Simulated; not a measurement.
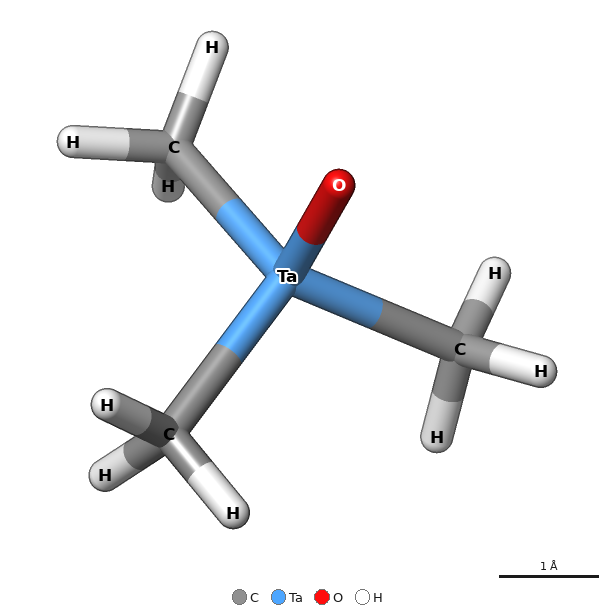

Starting geometry of the run.

The calculation was set up as follows.

```yaml
crystal:
  periodic: [false, false, false]
  atoms:
    - {symbol: C, position_ang: [-1.821678, 0.936915, 0.296306]}
    - {symbol: Ta, position_ang: [0.146830, 0.324992, -0.343547]}
    - {symbol: C, position_ang: [1.579772, 0.415312, 1.268191]}
    - {symbol: C, position_ang: [0.118766, -1.618806, -1.281926]}
    - {symbol: O, position_ang: [0.659634, 1.445007, -1.532461]}
    - {symbol: H, position_ang: [-2.370669, 0.089544, 0.727207]}
    - {symbol: H, position_ang: [-1.717203, 1.695981, 1.083803]}
    - {symbol: H, position_ang: [-2.427737, 1.375466, -0.500044]}
    - {symbol: H, position_ang: [1.964037, 1.420797, 1.456761]}
    - {symbol: H, position_ang: [1.145053, 0.027282, 2.198431]}
    - {symbol: H, position_ang: [2.439273, -0.220373, 1.015144]}
    - {symbol: H, position_ang: [-0.814602, -1.727478, -1.850652]}
    - {symbol: H, position_ang: [0.141291, -2.416302, -0.528036]}
    - {symbol: H, position_ang: [0.944334, -1.777437, -1.980379]}
basis:
  gaussian: {orbitals: def2-SVP}
hamiltonian: {xc: {name: revPBE}}
md: {timestep: 2 fs, n_steps: 30, ensemble: nvt_nose_hoover, temperature: 300, initial_velocities: maxwell_boltzmann, seed: 589}
```

It was started with:

```sh
dft run in.yaml --threads 4 --pin off --events-out ev --progress --plain --max-ram 11315MiB
```

What the program printed (its end):

```
mean field -6854.23837092 eV, -251.8886141617 hartree, gradient 1.8e-5 eV, S^2 0.000000; 1 other end points of the search recorded, 0 dependent functions left out
the calculation of the forces begins
reference -6854.23844523 eV, -251.8886168927 hartree; 24, 24 occupied and 109, 109 virtual orbitals, 1443 factors
md step    30: t =    60.00 fs  T =   151.9 K  F+E_penalty+E_count = -6854.23837092 eV  E_kin = 0.235598 eV  conserved = -6854.03674455 eV  (33 SCF iters)
Total energy: -6854.23844523 eV, -251.8886168927 hartree
Atom 0 at    -1.845371     0.755487     0.237304 Å, force    -1.026841    -0.778430     0.595698 eV/Å
Atom 1 at     0.148572     0.354047    -0.349017 Å, force     1.228769     0.190595    -1.575763 eV/Å
Atom 2 at     1.589279     0.298526     1.261893 Å, force    -0.316053    -0.010808     1.596559 eV/Å
Atom 3 at    -0.014404    -1.676891    -1.112576 Å, force     1.186767    -0.607586    -1.140179 eV/Å
Atom 4 at     0.776996     1.481146    -1.584577 Å, force    -0.834747    -1.095316     1.270226 eV/Å
Atom 5 at    -2.337636    -0.290052     0.447355 Å, force     0.574057     1.422707    -0.314433 eV/Å
Atom 6 at    -1.823978     1.300779     1.210299 Å, force    -0.095974     0.029645     0.053845 eV/Å
Atom 7 at    -2.468530     1.337868    -0.467300 Å, force    -0.169849    -0.037140    -0.015861 eV/Å
Atom 8 at     1.613826     1.207883     1.964055 Å, force    -0.136903    -0.844205    -0.560868 eV/Å
Atom 9 at     1.493771    -0.661275     1.904246 Å, force    -0.038064     1.062581    -0.598802 eV/Å
Atom 10 at     2.583922     0.265861     0.806541 Å, force     0.609725    -0.031517    -0.288839 eV/Å
Atom 11 at    -1.089484    -1.911347    -1.267836 Å, force    -0.081224    -0.048194     0.048225 eV/Å
Atom 12 at     0.384418    -2.362668    -0.300353 Å, force    -0.257253     0.290608    -0.406618 eV/Å
Atom 13 at     0.527866    -1.963273    -2.105399 Å, force    -0.642411     0.457062     1.336811 eV/Å
Dipole moment:    -0.272582    -0.418969     0.515686 e Å
```

Self-consistency was reached.

The calculation behind this (14 atoms in its input) took 55 s of wall time on 4 threads of Arm Neoverse V1. The host was shared, and the program was a development build.
